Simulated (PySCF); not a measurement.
## Geometry relaxation, with input and output: C16H22Al2 (part 2 of 2)

The same run, continued: C16H22Al2; PBE0-D3(BJ)/def2-SVP geometry optimisation, gas phase (PySCF 2.14.0). It belongs to a series of runs on one base structure; here: bridge Ph.

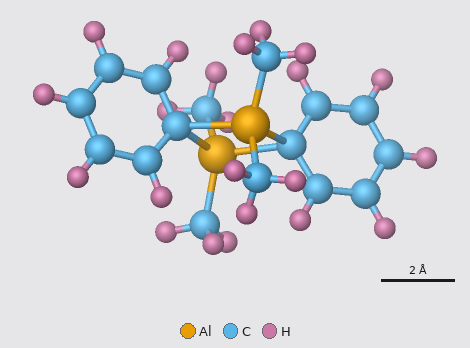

The geometry at step 20 of the log (ball-and-stick view, seen at a tilt).

## Trajectory as extended XYZ, continued
```
40
Properties=species:S:1:pos:R:3:forces:R:3 step=13 energy=-30105.06446
Al    0.5141    1.1117   -0.5652    0.0375  -0.0210   0.0013
C     1.8874    0.9779   -1.9651   -0.0063   0.0027  -0.0046
C    -0.1336    2.8541    0.0766   -0.0061  -0.0112   0.0067
C    -1.1732   -0.0599   -1.1851   -0.0004   0.0057  -0.0030
C    -2.3845    0.6648   -1.2499    0.0092   0.0019   0.0171
C    -3.2688    0.5280   -2.3174    0.0023  -0.0051  -0.0054
C    -2.9633   -0.3466   -3.3594   -0.0147   0.0011  -0.0116
C    -1.7772   -1.0814   -3.3334   -0.0054   0.0100   0.0215
C    -0.9022   -0.9355   -2.2618    0.0052  -0.0128  -0.0170
Al   -0.7176   -0.8667    0.7483   -0.0161  -0.0030   0.0148
C    -1.9904   -0.1121    2.0452    0.0021  -0.0110  -0.0008
C    -0.4873   -2.8102    0.5683    0.0139   0.0044  -0.0175
C     1.2150   -0.0165    1.1233   -0.0100   0.0229   0.0183
C     2.2975   -0.8839    0.8481   -0.0048   0.0052   0.0016
C     3.3893   -0.9933    1.7027    0.0009   0.0050   0.0020
C     3.4331   -0.2293    2.8701    0.0215  -0.0073   0.0153
C     2.3865    0.6375    3.1797   -0.0063  -0.0197  -0.0320
C     1.2974    0.7364    2.3161   -0.0169   0.0191   0.0056
H     2.8002    1.5181   -1.6613    0.0005  -0.0010   0.0004
H     2.1846   -0.0583   -2.1935    0.0001  -0.0018  -0.0047
H     1.5343    1.4309   -2.9070   -0.0024   0.0032   0.0039
H    -0.5759    3.4347   -0.7506    0.0006   0.0018  -0.0045
H    -0.8973    2.7809    0.8680   -0.0022   0.0039  -0.0002
H     0.7005    3.4513    0.4829    0.0007   0.0000  -0.0035
H    -2.6382    1.3541   -0.4395    0.0005   0.0015  -0.0014
H    -4.1975    1.1032   -2.3381    0.0006  -0.0015   0.0004
H    -3.6549   -0.4576   -4.1986   -0.0009   0.0008  -0.0042
H    -1.5380   -1.7674   -4.1494    0.0009   0.0000  -0.0020
H     0.0228   -1.5198   -2.2604    0.0014   0.0024   0.0018
H    -1.7364   -0.4357    3.0690   -0.0009   0.0008   0.0027
H    -3.0125   -0.4719    1.8371   -0.0010   0.0018  -0.0009
H    -2.0274    0.9893    2.0512    0.0025   0.0027  -0.0008
H    -0.1027   -3.2376    1.5100   -0.0045  -0.0036   0.0014
H    -1.4528   -3.2993    0.3545   -0.0015   0.0032  -0.0033
H     0.2109   -3.1052   -0.2317    0.0021  -0.0010   0.0029
H     2.2831   -1.4911   -0.0619   -0.0011  -0.0002   0.0001
H     4.2098   -1.6732    1.4613    0.0014  -0.0014   0.0005
H     4.2904   -0.3124    3.5432    0.0025   0.0001   0.0007
H     2.4191    1.2353    4.0937    0.0005  -0.0009  -0.0007
H     0.4834    1.4199    2.5730   -0.0055   0.0022  -0.0010
40
Properties=species:S:1:pos:R:3:forces:R:3 step=15 energy=-30105.06887
Al    0.5340    1.0827   -0.5704   -0.0208  -0.0114   0.0053
C     1.9066    0.9271   -1.9678    0.0098  -0.0270   0.0127
C    -0.0970    2.8377    0.0520    0.0235   0.0164  -0.0065
C    -1.1749   -0.0655   -1.1849    0.0241   0.0271  -0.0095
C    -2.3701    0.6876   -1.2200   -0.0101  -0.0051   0.0150
C    -3.2711    0.5948   -2.2782    0.0074  -0.0113  -0.0080
C    -2.9983   -0.2627   -3.3432    0.0004   0.0074   0.0141
C    -1.8285   -1.0235   -3.3457    0.0198  -0.0229  -0.0267
C    -0.9350   -0.9224   -2.2838   -0.0411   0.0084   0.0031
Al   -0.7028   -0.9055    0.7290   -0.0118   0.0104  -0.0001
C    -1.9945   -0.1965    2.0318    0.0023   0.0028   0.0049
C    -0.4393   -2.8390    0.4969    0.0015  -0.0027   0.0075
C     1.2075   -0.0229    1.1404    0.0150  -0.0040  -0.0061
C     2.3098   -0.8726    0.8894   -0.0019   0.0015   0.0096
C     3.3914   -0.9547    1.7606    0.0034  -0.0084  -0.0010
C     3.4036   -0.1812    2.9221   -0.0030   0.0039  -0.0028
C     2.3355    0.6683    3.2068   -0.0017   0.0067   0.0090
C     1.2578    0.7423    2.3272   -0.0043  -0.0056   0.0030
H     2.8283    1.4488   -1.6584   -0.0003   0.0020  -0.0055
H     2.1858   -0.1139   -2.1989   -0.0043   0.0065  -0.0054
H     1.5642    1.3900   -2.9086   -0.0049   0.0052   0.0001
H    -0.5248    3.4167   -0.7841   -0.0063  -0.0035   0.0033
H    -0.8628    2.7908    0.8436   -0.0005  -0.0077  -0.0046
H     0.7491    3.4231    0.4510   -0.0099   0.0070   0.0062
H    -2.5987    1.3647   -0.3923    0.0006   0.0008  -0.0002
H    -4.1869    1.1907   -2.2736    0.0016   0.0022   0.0017
H    -3.7013   -0.3392   -4.1770    0.0032  -0.0032   0.0016
H    -1.6141   -1.6960   -4.1798   -0.0032   0.0011  -0.0006
H    -0.0242   -1.5281   -2.3064   -0.0004   0.0048  -0.0021
H    -1.7496   -0.5354    3.0530    0.0007   0.0003  -0.0049
H    -3.0121   -0.5576    1.8049   -0.0004   0.0012   0.0016
H    -2.0382    0.9049    2.0562   -0.0011  -0.0033   0.0025
H    -0.0828   -3.2925    1.4375    0.0004  -0.0014  -0.0044
H    -1.3944   -3.3273    0.2387    0.0034  -0.0020  -0.0072
H     0.2860   -3.1063   -0.2885    0.0029   0.0054  -0.0025
H     2.3190   -1.4884   -0.0149    0.0020   0.0026  -0.0002
H     4.2272   -1.6221    1.5368   -0.0020   0.0032   0.0015
H     4.2517   -0.2414    3.6092    0.0002  -0.0021   0.0001
H     2.3434    1.2742    4.1162   -0.0001  -0.0030  -0.0025
H     0.4279    1.4134    2.5663    0.0055  -0.0023  -0.0022
40
Properties=species:S:1:pos:R:3:forces:R:3 step=17 energy=-30105.07128
Al    0.5628    1.0509   -0.5796   -0.0206   0.0012   0.0165
C     1.9307    0.8374   -1.9734    0.0051  -0.0105   0.0045
C    -0.0361    2.8257    0.0197    0.0173   0.0136  -0.0257
C    -1.1788   -0.0552   -1.1886    0.0153   0.0507  -0.0211
C    -2.3563    0.7266   -1.1747   -0.0127  -0.0346  -0.0157
C    -3.2805    0.6861   -2.2161   -0.0089   0.0087   0.0155
C    -3.0523   -0.1443   -3.3122    0.0141  -0.0085  -0.0022
C    -1.9014   -0.9321   -3.3641   -0.0140   0.0033  -0.0018
C    -0.9849   -0.8834   -2.3185    0.0124  -0.0004   0.0265
Al   -0.6759   -0.9516    0.6903   -0.0249  -0.0118   0.0146
C    -1.9899   -0.3212    2.0113   -0.0038   0.0153  -0.0049
C    -0.3523   -2.8629    0.3672   -0.0034  -0.0054   0.0041
C     1.2018   -0.0320    1.1619    0.0281   0.0070  -0.0239
C     2.3319   -0.8555    0.9525   -0.0002  -0.0080   0.0031
C     3.3870   -0.9067    1.8588   -0.0086   0.0014  -0.0012
C     3.3431   -0.1266    3.0146   -0.0092   0.0038  -0.0033
C     2.2460    0.6990    3.2582    0.0051   0.0040   0.0153
C     1.1964    0.7425    2.3443    0.0014  -0.0234  -0.0046
H     2.8731    1.3225   -1.6671    0.0008  -0.0004  -0.0029
H     2.1667   -0.2131   -2.2085   -0.0024  -0.0017   0.0012
H     1.6029    1.3158   -2.9118    0.0006  -0.0008  -0.0009
H    -0.4542    3.4003   -0.8245   -0.0036  -0.0014   0.0038
H    -0.8073    2.7965    0.8069   -0.0022  -0.0075   0.0047
H     0.8144    3.4052    0.4176   -0.0052  -0.0001   0.0068
H    -2.5536    1.3828   -0.3228    0.0033   0.0019  -0.0027
H    -4.1812    1.3032   -2.1727   -0.0019   0.0000  -0.0024
H    -3.7748   -0.1792   -4.1318   -0.0014   0.0016   0.0018
H    -1.7215   -1.5842   -4.2220    0.0012  -0.0006   0.0004
H    -0.0896   -1.5093   -2.3777    0.0004   0.0043  -0.0042
H    -1.7489   -0.6933    3.0214    0.0051  -0.0055   0.0001
H    -3.0018   -0.6833    1.7620    0.0016  -0.0047   0.0015
H    -2.0469    0.7783    2.0763   -0.0026  -0.0032   0.0018
H    -0.0299   -3.3655    1.2949    0.0040   0.0006  -0.0019
H    -1.2811   -3.3555    0.0321    0.0052  -0.0050  -0.0020
H     0.4165   -3.0653   -0.3964    0.0014   0.0083  -0.0019
H     2.3851   -1.4763    0.0533    0.0015   0.0044  -0.0017
H     4.2450   -1.5551    1.6663    0.0014  -0.0009  -0.0009
H     4.1690   -0.1630    3.7299   -0.0012  -0.0001  -0.0002
H     2.2098    1.3098    4.1634   -0.0005   0.0023   0.0027
H     0.3445    1.3953    2.5524    0.0021   0.0024   0.0010
40
Properties=species:S:1:pos:R:3:forces:R:3 step=20 energy=-30105.07156
Al    0.5723    1.0581   -0.5812    0.0073  -0.0055   0.0094
C     1.9379    0.8155   -1.9735   -0.0055   0.0151  -0.0081
C    -0.0187    2.8374    0.0124   -0.0092  -0.0023  -0.0108
C    -1.1757   -0.0324   -1.1948    0.0052   0.0315  -0.0026
C    -2.3609    0.7371   -1.1654   -0.0065  -0.0168  -0.0036
C    -3.2967    0.6902   -2.1958   -0.0024   0.0046   0.0104
C    -3.0724   -0.1353   -3.2965    0.0011  -0.0062  -0.0100
C    -1.9146   -0.9113   -3.3643   -0.0148   0.0099   0.0131
C    -0.9872   -0.8560   -2.3285    0.0178  -0.0074   0.0034
Al   -0.6689   -0.9496    0.6756   -0.0171  -0.0272   0.0114
C    -1.9875   -0.3484    2.0052   -0.0013   0.0054  -0.0058
C    -0.3187   -2.8508    0.3192   -0.0016   0.0030  -0.0069
C     1.2041   -0.0267    1.1636    0.0101   0.0208  -0.0193
C     2.3376   -0.8477    0.9633    0.0018  -0.0028   0.0021
C     3.3788   -0.9059    1.8848   -0.0043   0.0031   0.0005
C     3.3177   -0.1362    3.0469    0.0019  -0.0012   0.0030
C     2.2176    0.6876    3.2819    0.0016  -0.0054  -0.0033
C     1.1820    0.7378    2.3522   -0.0059  -0.0084   0.0023
H     2.8901    1.2854   -1.6748    0.0012  -0.0033   0.0038
H     2.1532   -0.2398   -2.2066    0.0015  -0.0055   0.0053
H     1.6141    1.2961   -2.9125    0.0051  -0.0053  -0.0014
H    -0.4380    3.4105   -0.8320    0.0022   0.0021   0.0007
H    -0.7941    2.8012    0.7956   -0.0011   0.0021   0.0052
H     0.8253    3.4209    0.4174    0.0052  -0.0052   0.0000
H    -2.5552    1.3889   -0.3094    0.0032   0.0026  -0.0017
H    -4.2029    1.2982   -2.1408   -0.0012  -0.0014  -0.0014
H    -3.8044   -0.1757   -4.1074   -0.0021   0.0020  -0.0007
H    -1.7382   -1.5597   -4.2257    0.0021  -0.0005  -0.0002
H    -0.0867   -1.4727   -2.4001    0.0017   0.0018  -0.0019
H    -1.7395   -0.7361    3.0077    0.0013  -0.0019   0.0028
H    -2.9968   -0.7153    1.7526    0.0013  -0.0046   0.0001
H    -2.0537    0.7492    2.0895   -0.0006   0.0013  -0.0011
H     0.0047   -3.3699    1.2372    0.0034   0.0016   0.0020
H    -1.2327   -3.3535   -0.0401    0.0003  -0.0015   0.0026
H     0.4627   -3.0171   -0.4406   -0.0004  -0.0008   0.0007
H     2.4051   -1.4595    0.0592    0.0005   0.0021  -0.0009
H     4.2401   -1.5519    1.6995    0.0016  -0.0017  -0.0009
H     4.1329   -0.1797    3.7738   -0.0002   0.0012   0.0002
H     2.1676    1.2910    4.1914   -0.0002   0.0016   0.0018
H     0.3273    1.3889    2.5538   -0.0028   0.0035  -0.0002
40
Properties=species:S:1:pos:R:3:forces:R:3 step=22 energy=-30105.07118
Al    0.5765    1.0629   -0.5831    0.0015  -0.0085  -0.0027
C     1.9449    0.8094   -1.9715   -0.0035   0.0057  -0.0036
C    -0.0115    2.8440    0.0073   -0.0054  -0.0027   0.0062
C    -1.1736   -0.0213   -1.1983    0.0062   0.0141   0.0033
C    -2.3644    0.7391   -1.1591    0.0004  -0.0018   0.0111
C    -3.3080    0.6872   -2.1818    0.0012  -0.0044  -0.0039
C    -3.0858   -0.1352   -3.2855   -0.0041   0.0024   0.0009
C    -1.9228   -0.9019   -3.3626    0.0029  -0.0033   0.0015
C    -0.9871   -0.8419   -2.3342   -0.0086  -0.0017  -0.0075
Al   -0.6656   -0.9502    0.6680   -0.0029  -0.0132  -0.0036
C    -1.9874   -0.3615    1.9994    0.0020  -0.0032   0.0019
C    -0.3027   -2.8465    0.2994    0.0016   0.0019  -0.0037
C     1.2054   -0.0219    1.1611    0.0035   0.0136  -0.0064
C     2.3414   -0.8405    0.9643   -0.0016   0.0019   0.0045
C     3.3758   -0.9024    1.8930    0.0024  -0.0014   0.0015
C     3.3054   -0.1398    3.0593    0.0024  -0.0016   0.0003
C     2.2027    0.6812    3.2910   -0.0027  -0.0016  -0.0032
C     1.1739    0.7353    2.3541   -0.0071  -0.0006   0.0049
H     2.8996    1.2731   -1.6709    0.0001  -0.0012   0.0030
H     2.1538   -0.2491   -2.1972    0.0021  -0.0007   0.0030
H     1.6295    1.2862   -2.9151    0.0020  -0.0021  -0.0009
H    -0.4280    3.4191   -0.8369    0.0019   0.0012  -0.0009
H    -0.7876    2.8091    0.7901    0.0017   0.0031  -0.0015
H     0.8340    3.4239    0.4145    0.0024  -0.0010  -0.0021
H    -2.5562    1.3887   -0.3009    0.0008   0.0020  -0.0012
H    -4.2184    1.2882   -2.1190    0.0004  -0.0002   0.0007
H    -3.8238   -0.1799   -4.0908    0.0005  -0.0005  -0.0007
H    -1.7477   -1.5477   -4.2264   -0.0003   0.0005  -0.0006
H    -0.0831   -1.4522   -2.4141    0.0019   0.0021   0.0000
H    -1.7367   -0.7539    2.9996   -0.0013   0.0025   0.0006
H    -2.9941   -0.7339    1.7445    0.0000  -0.0012   0.0002
H    -2.0600    0.7351    2.0896   -0.0009  -0.0001  -0.0017
H     0.0242   -3.3686    1.2145    0.0014   0.0009   0.0005
H    -1.2108   -3.3555   -0.0655   -0.0018   0.0003   0.0035
H     0.4822   -2.9995   -0.4596   -0.0011  -0.0023  -0.0006
H     2.4163   -1.4468    0.0572    0.0007   0.0008  -0.0007
H     4.2394   -1.5463    1.7100   -0.0001   0.0002   0.0000
H     4.1155   -0.1865    3.7918    0.0003   0.0002   0.0000
H     2.1452    1.2794    4.2036    0.0003  -0.0007  -0.0006
H     0.3170    1.3844    2.5534    0.0006   0.0007  -0.0012
40
Properties=species:S:1:pos:R:3:forces:R:3 step=24 energy=-30105.07109
Al    0.5773    1.0632   -0.5841   -0.0054  -0.0053  -0.0038
C     1.9473    0.8099   -1.9710   -0.0006  -0.0016  -0.0001
C    -0.0096    2.8449    0.0056    0.0011  -0.0005   0.0033
C    -1.1730   -0.0203   -1.1990    0.0042   0.0098  -0.0008
C    -2.3648    0.7386   -1.1567    0.0003  -0.0029   0.0053
C    -3.3105    0.6859   -2.1774   -0.0006  -0.0013  -0.0008
C    -3.0898   -0.1353   -3.2823   -0.0004   0.0007   0.0013
C    -1.9258   -0.9002   -3.3626    0.0015  -0.0025  -0.0004
C    -0.9879   -0.8397   -2.3362   -0.0057  -0.0001  -0.0011
Al   -0.6642   -0.9518    0.6658    0.0014  -0.0068  -0.0047
C    -1.9869   -0.3657    1.9974    0.0009  -0.0034   0.0020
C    -0.2996   -2.8474    0.2961    0.0021   0.0005  -0.0017
C     1.2057   -0.0206    1.1599    0.0024   0.0092  -0.0009
C     2.3428   -0.8378    0.9643   -0.0007  -0.0004   0.0029
C     3.3758   -0.9000    1.8946    0.0002  -0.0011   0.0006
C     3.3027   -0.1388    3.0616   -0.0001  -0.0003  -0.0006
C     2.1986    0.6807    3.2923   -0.0011   0.0001   0.0010
C     1.1712    0.7352    2.3538   -0.0034  -0.0028   0.0016
H     2.9013    1.2735   -1.6677   -0.0001  -0.0003   0.0009
H     2.1570   -0.2490   -2.1945    0.0020   0.0008   0.0015
H     1.6351    1.2854   -2.9163   -0.0001  -0.0001  -0.0001
H    -0.4244    3.4207   -0.8391    0.0015   0.0004  -0.0007
H    -0.7856    2.8131    0.7886    0.0005   0.0006  -0.0002
H     0.8378    3.4227    0.4119   -0.0001   0.0007  -0.0012
H    -2.5556    1.3875   -0.2977    0.0008   0.0014  -0.0012
H    -4.2216    1.2855   -2.1121   -0.0002   0.0002   0.0003
H    -3.8295   -0.1804   -4.0860    0.0001  -0.0003  -0.0002
H    -1.7516   -1.5450   -4.2273   -0.0002   0.0004  -0.0002
H    -0.0831   -1.4486   -2.4184    0.0008   0.0019  -0.0006
H    -1.7366   -0.7575    2.9979    0.0002   0.0016   0.0000
H    -2.9929   -0.7395    1.7418   -0.0001  -0.0003   0.0002
H    -2.0610    0.7309    2.0873   -0.0014  -0.0001  -0.0016
H     0.0282   -3.3689    1.2113    0.0008   0.0005  -0.0004
H    -1.2079   -3.3569   -0.0676   -0.0010  -0.0003   0.0029
H     0.4848   -3.0007   -0.4633   -0.0014  -0.0006  -0.0014
H     2.4197   -1.4432    0.0567    0.0006   0.0010  -0.0005
H     4.2403   -1.5429    1.7123   -0.0002   0.0004   0.0001
H     4.1115   -0.1854    3.7955    0.0000   0.0001   0.0000
H     2.1390    1.2778    4.2054    0.0000  -0.0001   0.0001
H     0.3134    1.3833    2.5523    0.0011   0.0008  -0.0008
```

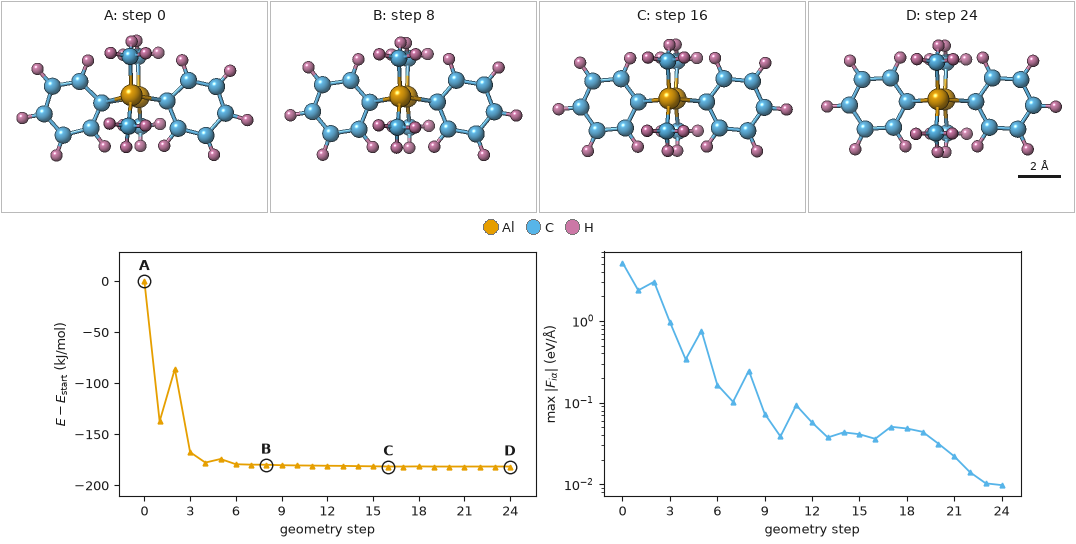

Frames of the relaxation (ball-and-stick view, seen on its broad side) above the curves, on which the letters mark them (steps are counted from 0).

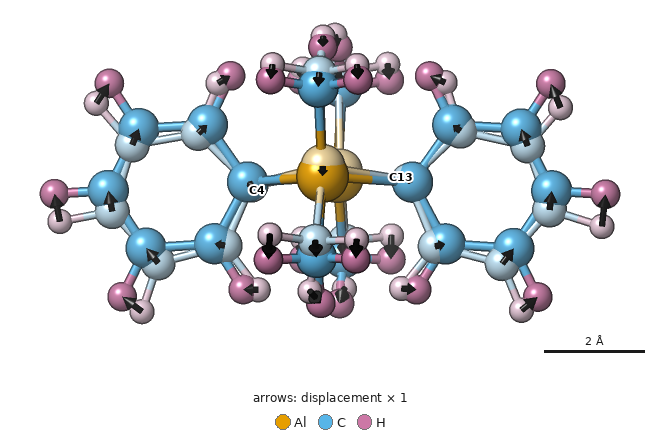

Start (faint) and end (solid) with the displacements as black arrows, at true length (ball-and-stick view, seen on its broad side). The two geometries are laid on each other by the best rigid fit. The atom that moves furthest after the best rigid fit is H38 (0.66 Å). By element the largest moves are H 0.66 Å, C 0.43 Å, Al 0.20 Å. Among the contacts that change: Al1–C3 2.085 → 1.966 Å, Al1–C13 2.037 → 2.147 Å, C3–H23 1.008 → 1.103 Å, C11–H30 1.017 → 1.103 Å. Among the angles that change: Al1–C3–H23 120.7° → 113.4°, C17–C16–H38 126.6° → 120.0°, C4–C5–H25 112.7° → 119.3°. The energy falls by 181.4 kJ/mol in 24 geometry steps. Largest force component: 5.2 eV/Å at the start, 0.0098 eV/Å at the end. (Atoms are counted from 1 in the order of the input.)

## Summary

```json
{"quantity": "outcome", "value": "converged"}
{"quantity": "total energy", "value": "−1106.340966 hartree"}
{"quantity": "dipole moment", "value": "0.35 D"}
{"quantity": "point group", "value": "C2v"}
{"quantity": "wall time", "value": "23 min (CPU time 51 min)"}
{"quantity": "peak memory", "value": "4.1 GiB"}
```

Hardware: 2 threads of Intel Xeon 6975P-C. The host was shared with other jobs.
